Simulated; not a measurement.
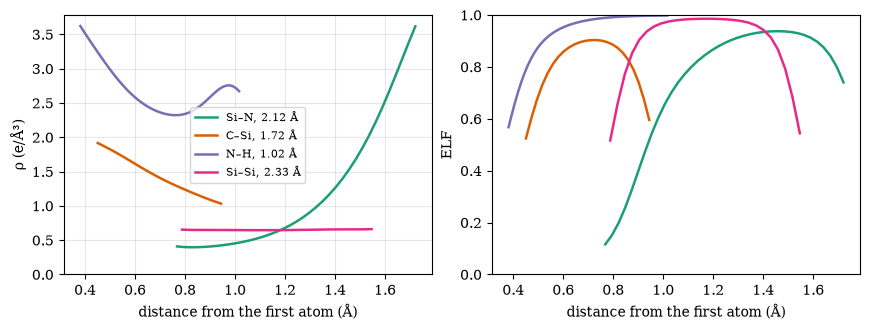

The picture shows: CH6Si2···NH3. Total electron density and electron localisation function along straight lines between neighbouring atoms. The curves leave out the atomic cores.

The product side of a reaction path; geometry: PBE0-D4/def2-TZVP.

Computed with RKS PBE0-D4/def2-TZVPP.

```xyz
13

Si   -0.6804    0.2822   -0.1551
N     1.0325    1.3862    0.4209
C    -1.7059   -0.0811    1.1716
H     0.6871    2.2053    0.9131
H    -1.0383    1.3744   -1.1079
Si    0.4420   -1.5064   -1.1477
H     1.5576    0.8308    1.0898
H     1.6582    1.6869   -0.3232
H    -2.4567    0.6043    1.5486
H    -1.6134   -1.0201    1.7052
H     0.4649   -2.6680   -0.2178
H    -0.2113   -1.9209   -2.4185
H     1.8638   -1.1737   -1.4789
```

Q: Compare the contacts.

A: Si1···N2 (2.12 Å): the density falls to about 0.4 e/Å³ on the way; the ELF peaks at about 0.95 in the valence shell of N, 0.7 Å from its nucleus, and is about 0.75 at the midpoint.
C–Si (1.72 Å): the density is about 1.1 e/Å³ at the midpoint; the ELF peaks at about 0.90 between the atoms, as expected for a covalent bond.
N–H (1.02 Å): the density is about 2.9 e/Å³ at the midpoint; the ELF climbs to about 1 towards the hydrogen, as it does in any bond to H; an ordinary covalent bond to hydrogen.
Si–Si (2.33 Å): ρ at the midpoint is about 0.65 e/Å³; the ELF peaks at about 1 between the atoms; a covalent bond.

Time and hardware: the PBE0-D4/def2-TZVPP run behind this (13 atoms in its input) took 3.4 s of wall time on 4 threads of Arm Neoverse V2. Launch command: `dft run in.yaml --threads 4 --pin off --events-out ev --progress --plain --max-ram 9574MiB`. The host was shared, and the program was a development build.
